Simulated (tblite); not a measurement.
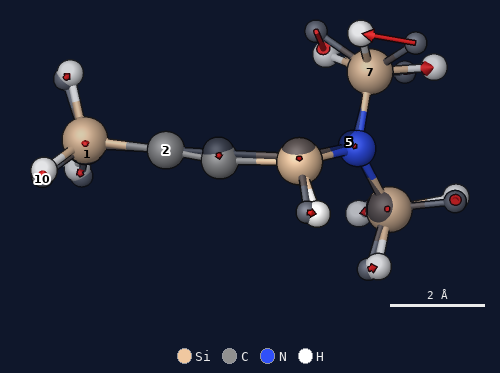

This is a relaxation of C2H10NSi4 (multiplicity 2). The starting structure is drawn faded, the final one solid; red arrows show the displacements, at their true length. The two geometries are superimposed by the best rigid fit.

The picture is a ball-and-stick view, seen face on.

Method: GFN2-xTB geometry optimisation, gas phase (tblite 0.8.0). 

Q: Atoms of which element are displaced furthest, and by how much?

A: Hydrogen: up to 1.22 Å, against 0.16 Å for carbon.

Q: What happened in the run?

A: An H atom moves most after the best rigid fit: 1.22 Å. By element the largest moves are H 1.22 Å, C 0.16 Å, Si 0.14 Å, N 0.11 Å. Some distances before and after: C–C 1.187 → 1.222 Å, C–Si 1.852 → 1.818 Å, H–Si 1.485 → 1.462 Å, N–Si 1.730 → 1.744 Å. Bond angles that change, for instance: C–C–Si 178.8° → 170.2°, C–Si–H 110.2° → 117.3°, N–Si–H 116.8° → 110.1°. Among other motions, groups turn about N–Si by about 45°. The energy falls by 4.31 kcal/mol in 160 geometry steps. Cost: 2.5 s on 1 thread of Arm Neoverse N1, with other jobs on the host.
